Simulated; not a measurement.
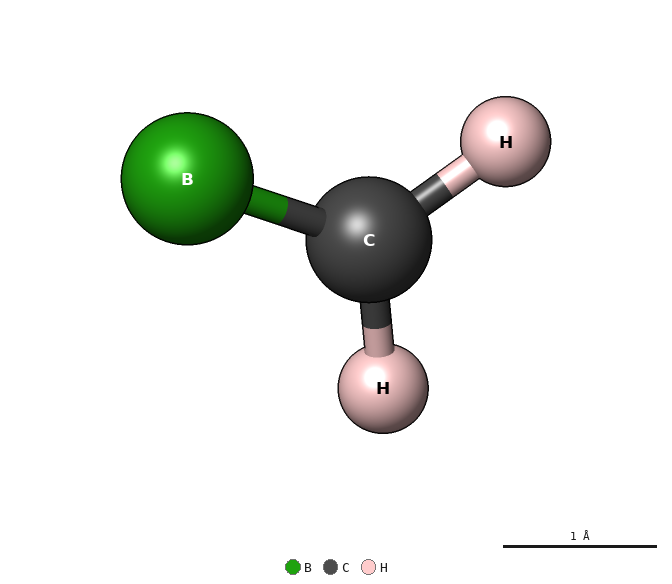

Source: calculation with the program.

A ball-and-stick model of a molecule.

Charge −1, singlet.

Count the atoms of each element.

CH2B(-), 4 atoms: 1 carbon, 2 hydrogen and 1 boron.

Which point group does it belong to?

C2v.

Run time: a run of the calculation behind this (4 atoms in its input) needed 3.8 s on 2 threads of Intel Xeon Platinum 8375C. The host was shared, and the program was a development build.
